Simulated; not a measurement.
# The potential step between two gates: 1T-PtSSe bilayer, AA

Two oppositely charged gates put a neutral stack in a displacement field D. The voltage between them is D/ε₀ times an electrical distance, shorter than the real one because the stack screens.

Set-up. Plane waves with PAW datasets (the program's set soft_2), PBE-D3(BJ); isolated slab, charged sheets 5 Å from the outer atoms behind model barriers, atoms held. Voltages count from the uncharged case.

```
  run  D/ε₀ (V/nm)  step in an electron's potential, upper less lower gate (eV)
run 1       −1.810                                                       −1.475
run 2        0.000                                                        0.000
run 3        0.905                                                        0.737
run 4        1.810                                                        1.473
run 5        2.714                                                        2.209
run 6        3.619                                                            ?
```

Q: Estimate the withheld value from the rows shown.

A least-squares line through the 5 rows shown has slope 0.8143 and intercept −0.0006; no row lies more than 0.001 eV off it. The size of the slope, 0.814 nm, is the electrical distance; the sheets are 1.740 nm apart, and screening reaches beyond the outer atoms. At 3.619 it gives 0.8143 × 3.619 + (−0.0006) = 2.946 eV, beyond the rows fitted. Rounding and scatter of the rows alone allow about ±0.001 eV there.

The run itself gives 2.944 eV: a miss of −0.002 eV, or 0.1 % of the value. Screening stays linear to within 1 % over this range.

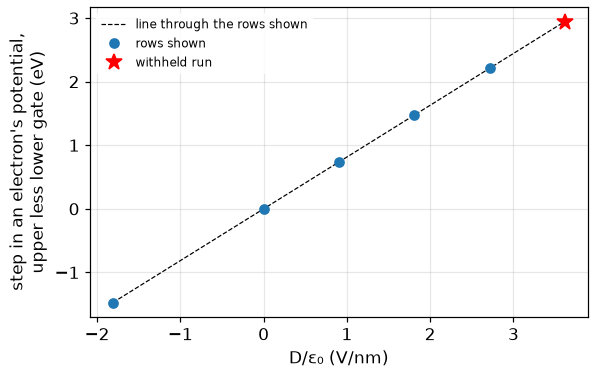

The fit and the withheld run.

**Limits.** The gates are model sheets, not atoms. Spin-orbit coupling is left out, which changes the bands of elements this heavy.

Measured cost of this study's runs, whether or not they are used above (PBE-D3(BJ), PtSeS, 6 atoms, cutoff 420 eV), all on 4 threads of Arm Neoverse V1, shared host:

| run | k-mesh | runs | wall time |
| --- | --- | --- | --- |
| cell relaxation | 12×12×1 | 1 | 2 min |
| SCF, bands and DOS | 24×24×1 | 3 | 1.8 to 1.9 min each |
| SCF and bands | 24×24×1 | 3 | 1.8 to 1.9 min each |

[Logs are printed without paths, hosts, clocks, repeated set-up lines and the standing remarks that a program may print on its own settings, such as how far it seeks lower states.]
